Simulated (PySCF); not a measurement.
# GaH3 (SMILES [GaH3]): MP2/STO-6G

Aim: the energy change on altering one bond length of GaH3 at MP2/STO-6G, from 2 runs. Input form: a Python script.

The results are computed with PySCF 2.14.0.

## 1. The structure to begin with

The species is GaH3 (4 atoms), meant as a singlet with charge 0. SMILES: `[GaH3]`. Geometry: relaxed at PBE0-D4/def2-TZVP.

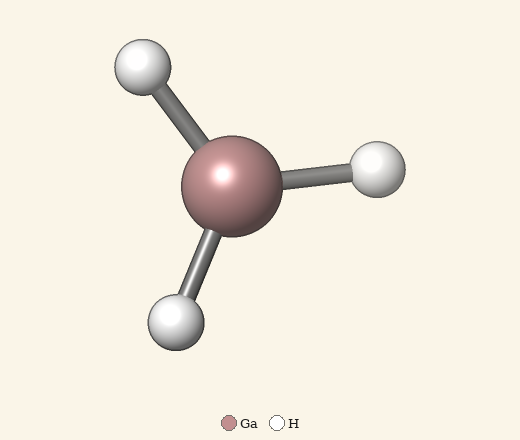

Viewed from a chosen angle; gallium pink, hydrogen white.

## 2. A single-point energy at MP2/STO-6G

Input file run.py:

```python
from pyscf import gto, mp

molecule = gto.M(
    atom=[
    ('Ga', (0.013400, -0.014900, -0.004600)),
    ('H', (1.252400, 0.343800, 0.887700)),
    ('H', (-0.552100, -1.477800, -0.009700)),
    ('H', (-0.658400, 1.088700, -0.893700)),
],
    max_memory=1860,
    basis='sto-6g',
    verbose=3,
    charge=0,
)

hf = molecule.RHF()
hf.conv_tol = 1e-10
hf.kernel()
if not hf.converged:
    hf = hf.newton().run(hf.mo_coeff, hf.mo_occ)

pt = mp.MP2(hf, frozen=9).run()
etot = pt.e_tot
print('Final energy', etot)
```

On the command line:

```
$ OMP_NUM_THREADS=1 python run.py
```

Log:

```text
converged SCF energy = -1914.35041438047
E(RMP2) = -1914.3966506251  E_corr = -0.0462362446298263
E(SCS-RMP2) = -1914.40265705455  E_corr = -0.0522426740725525
Final energy -1914.3966506251043
```

It took 0.96 s on 1 thread of Arm Neoverse V1, shared host; peak memory 0.14 GiB.

## 3. The distorted shape

Input file calc.py:

```python
from pyscf import gto, scf, mp

mol = gto.Mole()
mol.atom = '''
Ga     0.349284    -0.566674     0.439929
H      1.588284    -0.207974     1.332229
H     -0.216216    -2.029574     0.434829
H     -0.658400     1.088700    -0.893700
'''
mol.max_memory = 1860
mol.charge = 0
mol.verbose = 4
mol.basis = 'sto-6g'
mol.build()

hf = scf.RHF(mol)
hf.conv_tol = 1e-10
hf.kernel()
if not hf.converged:
    hf = hf.newton().run(hf.mo_coeff, hf.mo_occ)

pt = mp.MP2(hf, frozen=9).run()
energy = pt.e_tot
print('E(%s) = %.9f' % ('MP2', energy))
```

On the command line:

```
$ OMP_NUM_THREADS=1 python calc.py
```

Log:

```text
PySCF version 2.14.0

[INPUT] num. atoms = 4
[INPUT] num. electrons = 34
[INPUT] charge = 0
[INPUT] spin (= nelec alpha-beta = 2S) = 0
[INPUT] symmetry False subgroup None
[INPUT] Mole.unit = angstrom
[INPUT] Symbol           X                Y                Z      unit          X                Y                Z       unit  Magmom
[INPUT]  1 Ga     0.349284000000  -0.566674000000   0.439929000000 AA    0.660051099693  -1.070858661912   0.831345324254 Bohr   0.0
[INPUT]  2 H      1.588284000000  -0.207974000000   1.332229000000 AA    3.001421768029  -0.393013901030   2.517547945203 Bohr   0.0
[INPUT]  3 H     -0.216216000000  -2.029574000000   0.434829000000 AA   -0.408589023749  -3.835339009538   0.821707721019 Bohr   0.0
[INPUT]  4 H     -0.658400000000   1.088700000000  -0.893700000000 AA   -1.244195680414   2.057344831814  -1.688848237524 Bohr   0.0

nuclear repulsion = 28.3961424917416
number of shells = 11
number of NR pGTOs = 126
number of NR cGTOs = 21
basis = sto-6g
ecp = {}

******** <class 'pyscf.scf.hf.RHF'> ********
method = RHF
initial guess = minao
damping factor = 0
level_shift factor = 0
DIIS = <class 'pyscf.scf.diis.CDIIS'>
diis_start_cycle = 1
diis_space = 8
diis_damp = 0
SCF conv_tol = 1e-10
SCF conv_tol_grad = None
SCF max_cycles = 50
direct_scf = True
direct_scf_tol = 1e-13
Set gradient conv threshold to 1e-05
Initial guess from minao.
init E= -1911.87642190061
  HOMO = -0.42299603577349  LUMO = -0.206365223675298  gap/eV = 5.89482
cycle= 1 E= -1914.13378267743  delta_E= -2.26  |g|= 0.371  |ddm|= 1.93
  HOMO = -0.0302141716675661  LUMO = 0.221675436285244  gap/eV = 6.85427
cycle= 2 E= -1914.20856496408  delta_E= -0.0748  |g|= 0.0695  |ddm|= 0.966
  HOMO = -0.220134993192477  LUMO = 0.164156052559439  gap/eV = 10.45709
cycle= 3 E= -1914.21136969114  delta_E= -0.0028  |g|= 0.0209  |ddm|= 0.139
  HOMO = -0.233514383120782  LUMO = 0.165379884951589  gap/eV = 10.85447
cycle= 4 E= -1914.21175767822  delta_E= -0.000388  |g|= 0.00492  |ddm|= 0.0834
  HOMO = -0.236100195151293  LUMO = 0.163520826728719  gap/eV = 10.87424
cycle= 5 E= -1914.21178119891  delta_E= -2.35e-05  |g|= 0.00246  |ddm|= 0.0132
  HOMO = -0.236479922122934  LUMO = 0.163274873019621  gap/eV = 10.87788
cycle= 6 E= -1914.21180502058  delta_E= -2.38e-05  |g|= 0.00198  |ddm|= 0.019
  HOMO = -0.23643155114835  LUMO = 0.163232301300027  gap/eV = 10.87541
cycle= 7 E= -1914.21181968123  delta_E= -1.47e-05  |g|= 0.00182  |ddm|= 0.0124
  HOMO = -0.236491288052905  LUMO = 0.163231117437432  gap/eV = 10.87700
cycle= 8 E= -1914.21183288112  delta_E= -1.32e-05  |g|= 0.0018  |ddm|= 0.0109
  HOMO = -0.237200432557143  LUMO = 0.163682035992129  gap/eV = 10.90857
cycle= 9 E= -1914.21191509882  delta_E= -8.22e-05  |g|= 0.00182  |ddm|= 0.0702
  HOMO = -0.240325660119582  LUMO = 0.164987241391577  gap/eV = 11.02913
cycle= 10 E= -1914.2120481473  delta_E= -0.000133  |g|= 0.00329  |ddm|= 0.129
  HOMO = -0.245305075708034  LUMO = 0.161013336785208  gap/eV = 11.05649
[... cycles 11 to 40 left out ...]
cycle= 41 E= -1914.2122277361  delta_E= -2.96e-10  |g|= 2.94e-05  |ddm|= 1.5e-05
  HOMO = -0.25902086103405  LUMO = 0.166819704027702  gap/eV = 11.58771
cycle= 42 E= -1914.21222773606  delta_E= 4e-11  |g|= 2.94e-05  |ddm|= 1.59e-06
  HOMO = -0.259020762202526  LUMO = 0.166819687178766  gap/eV = 11.58771
cycle= 43 E= -1914.21222773588  delta_E= 1.8e-10  |g|= 2.94e-05  |ddm|= 9.58e-06
  HOMO = -0.259020862520863  LUMO = 0.166819700930163  gap/eV = 11.58771
cycle= 44 E= -1914.21222773721  delta_E= -1.33e-09  |g|= 2.94e-05  |ddm|= 6.73e-05
  HOMO = -0.259020962285856  LUMO = 0.166819716556767  gap/eV = 11.58772
cycle= 45 E= -1914.21222773823  delta_E= -1.02e-09  |g|= 2.94e-05  |ddm|= 5.18e-05
  HOMO = -0.259020887905223  LUMO = 0.166819703894869  gap/eV = 11.58771
cycle= 46 E= -1914.21222773782  delta_E= 4.09e-10  |g|= 2.94e-05  |ddm|= 2.07e-05
  HOMO = -0.259020843640066  LUMO = 0.166819703908557  gap/eV = 11.58771
cycle= 47 E= -1914.21222773076  delta_E= 7.06e-09  |g|= 2.94e-05  |ddm|= 0.000359
  HOMO = -0.259020936753451  LUMO = 0.16681970365562  gap/eV = 11.58771
cycle= 48 E= -1914.21222773336  delta_E= -2.6e-09  |g|= 2.94e-05  |ddm|= 0.000132
  HOMO = -0.259020946998559  LUMO = 0.166819709351032  gap/eV = 11.58771
cycle= 49 E= -1914.21222773553  delta_E= -2.18e-09  |g|= 2.94e-05  |ddm|= 0.000111
  HOMO = -0.259020953963488  LUMO = 0.166819712181597  gap/eV = 11.58771
cycle= 50 E= -1914.21222773668  delta_E= -1.15e-09  |g|= 2.94e-05  |ddm|= 5.85e-05
SCF not converged.
SCF energy = -1914.21222773668

******** <class 'pyscf.soscf.newton_ah.SecondOrderRHF'> ********
method = SecondOrderRHF
initial guess = minao
damping factor = 0
level_shift factor = 0
DIIS = <class 'pyscf.scf.diis.CDIIS'>
diis_start_cycle = 1
diis_space = 8
diis_damp = 0
SCF conv_tol = 1e-10
SCF conv_tol_grad = None
SCF max_cycles = 50
direct_scf = True
direct_scf_tol = 1e-13
******** <class 'pyscf.scf.hf.RHF'> Newton solver flags ********
SCF tol = 1e-10
conv_tol_grad = None
max. SCF cycles = 50
direct_scf = True
direct_scf_tol = 1e-13
max_cycle_inner = 12
max_stepsize = 0.05
ah_start_tol = 1e+09
ah_level_shift = 0
ah_conv_tol = 1e-12
ah_lindep = 1e-14
ah_start_cycle = 1
ah_max_cycle = 40
ah_grad_trust_region = 2.5
kf_interval = 4
kf_trust_region = 5
canonicalization = True
Set conv_tol_grad to 1e-05
  HOMO = -0.259021016198628  LUMO = 0.166819722916246  gap/eV = 11.58772
Initial guess E= -1914.21222773668  |g|= 2.94319e-05
macro= 0  E= -1914.20882376101  delta_E= 0.00340398  |g|= 2.94319e-05  2 KF 25 JK
macro= 1  E= -1914.21205458104  delta_E= -0.00323082  |g|= 0.00761874  3 KF 9 JK
macro= 2  E= -1914.21222878709  delta_E= -0.000174206  |g|= 0.00306486  3 KF 16 JK
macro= 3  E= -1914.21221507877  delta_E= 1.37083e-05  |g|= 0.00284016  2 KF 11 JK
macro= 4  E= -1914.21221873607  delta_E= -3.6573e-06  |g|= 0.00159981  2 KF 12 JK
macro= 5  E= -1914.2122272411  delta_E= -8.50503e-06  |g|= 0.00159981  2 KF 10 JK
macro= 6  E= -1914.21222951551  delta_E= -2.27441e-06  |g|= 0.00015201  2 KF 10 JK
macro= 7  E= -1914.21222927334  delta_E= 2.42172e-07  |g|= 0.000334105  1 KF 7 JK
macro= 8  E= -1914.21223002782  delta_E= -7.54482e-07  |g|= 0.000646009  2 KF 6 JK
macro= 9  E= -1914.21223017171  delta_E= -1.43886e-07  |g|= 2.48917e-05  3 KF 25 JK
macro= 10  E= -1914.21223017214  delta_E= -4.32919e-10  |g|= 9.59716e-06  1 KF 3 JK
macro= 11  E= -1914.21223017214  delta_E= -4.54747e-13  |g|= 1.70532e-06  1 KF 2 JK
Canonicalize SCF orbitals
macro X = 12  E=-1914.21223017214  |g|= 1.70532e-06  total 25 KF 149 JK
converged SCF energy = -1914.21223017214

******** <class 'pyscf.mp.mp2.RMP2'> ********
nocc = 8, nmo = 12
frozen orbitals 9
E(RMP2) = -1914.27803398754  E_corr = -0.0658038153977317
E(SCS-RMP2) = -1914.28687766141  E_corr = -0.0746474892727478
E_corr(same-spin) = -0.00498125677445793
E_corr(oppo-spin) = -0.0608225586232738
E(MP2) = -1914.278033988
```

Wall time 1.1 s (1 thread of Arm Neoverse V1, shared host); peak memory 0.14 GiB.

## 4. Results

Level: MP2/STO-6G, 9 core orbitals frozen.

```
                                                          quantity           value
                                         first shape: total energy  -1914.39665 Eh
                 first shape: dipole moment (Hartree–Fock density)          0.01 D
                  first shape: HOMO energy (Hartree–Fock orbitals)        -7.02 eV
                  first shape: LUMO energy (Hartree–Fock orbitals)         4.53 eV
                first shape: HOMO–LUMO gap (Hartree–Fock orbitals)        11.55 eV
          first shape: correlation energy (9 core orbitals frozen)       -46.2 mEh
                                     distorted shape: total energy  -1914.27803 Eh
             distorted shape: dipole moment (Hartree–Fock density)          0.43 D
              distorted shape: HOMO energy (Hartree–Fock orbitals)        -7.06 eV
              distorted shape: LUMO energy (Hartree–Fock orbitals)         4.54 eV
            distorted shape: HOMO–LUMO gap (Hartree–Fock orbitals)        11.59 eV
      distorted shape: correlation energy (9 core orbitals frozen)       -65.8 mEh
energy change with the Ga1–H4 bond stretched from 1.568 to 2.353 Å        3.228 eV
```

**Reading.** With the Ga1–H4 bond stretched from 1.568 to 2.353 Å the energy rises by 3.23 eV (74 kcal/mol). The first shape isn't relaxed at this level, so the change isn't measured from a minimum. The minimal basis adds a large error of its own.
